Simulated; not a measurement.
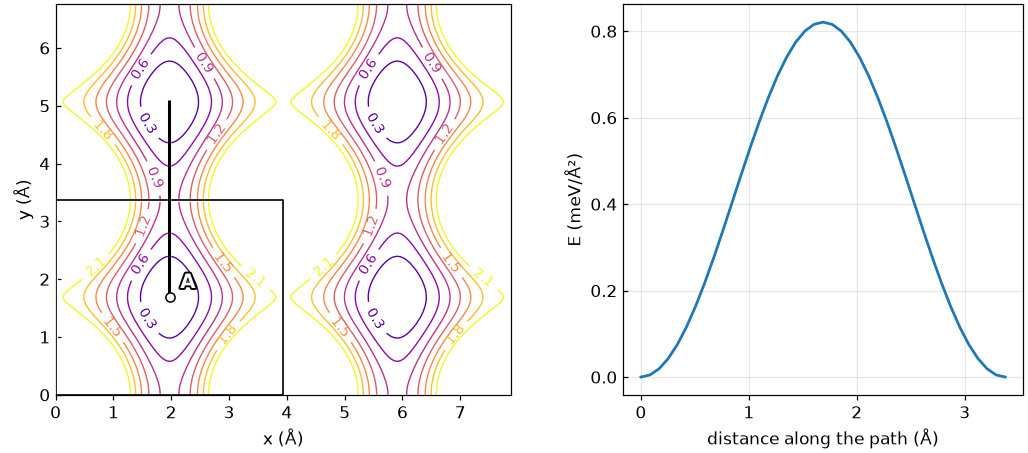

A bilayer of two SnO sheets of the puckered type (8 atoms in the cell). The upper layer of a bilayer is slid over the lower one; relaxed at each slide: nothing; the origin of the map has Sn6 above Sn1; the distance between the facing planes is held at 4.00 Å. Places are given modulo a cell vector. The map is drawn in real space over the plane of the slide. The scan uses an 8 × 8 grid; 25 points were computed and 39 follow by symmetry. Energies: meV/Å², counted from the lowest grid point. At a held distance the lowest stacking need not be the one that binds best once the distance relaxes. Method: DFT PBE+D3(BJ), scalar-relativistic, plane waves, PAW. Settings: cutoff 420 eV, k-mesh 7×8×1, gaussian smearing 0.05 eV, no spin polarisation.

Drawn: contour lines labelled in meV/Å² (none above 2.1), a line along the lowest path, the outline of one cell of the 2 × 2 shown, the energy along the path at the right, the start A. Between grid points the surface is interpolated.

**Describe the path and its barrier.**

The easiest path leads from the well at (4/8, 4/8) of the cell vectors to its copy one period on. Its highest point lies about 0.82 meV/Å² above the bottom of the first well on the interpolated surface, at (4/8, 0/8) of the cell vectors. This is the barrier on the constrained surface; relaxing the other coordinates would change it. Long-range motion along the hardest cell direction needs about 2.1 meV/Å², so the motion is anisotropic.

PAW datasets: the set soft_1.

Cost: the run behind this (8 atoms in its input) needed 19 min of wall time on 2 threads of Arm Neoverse N1. The command was `dft run input.yaml --threads 2 --pin off --max-ram 6144MiB --backend cpu --events-out ev --progress --plain --runs-dir out`. The host was shared, and the program was a development build.
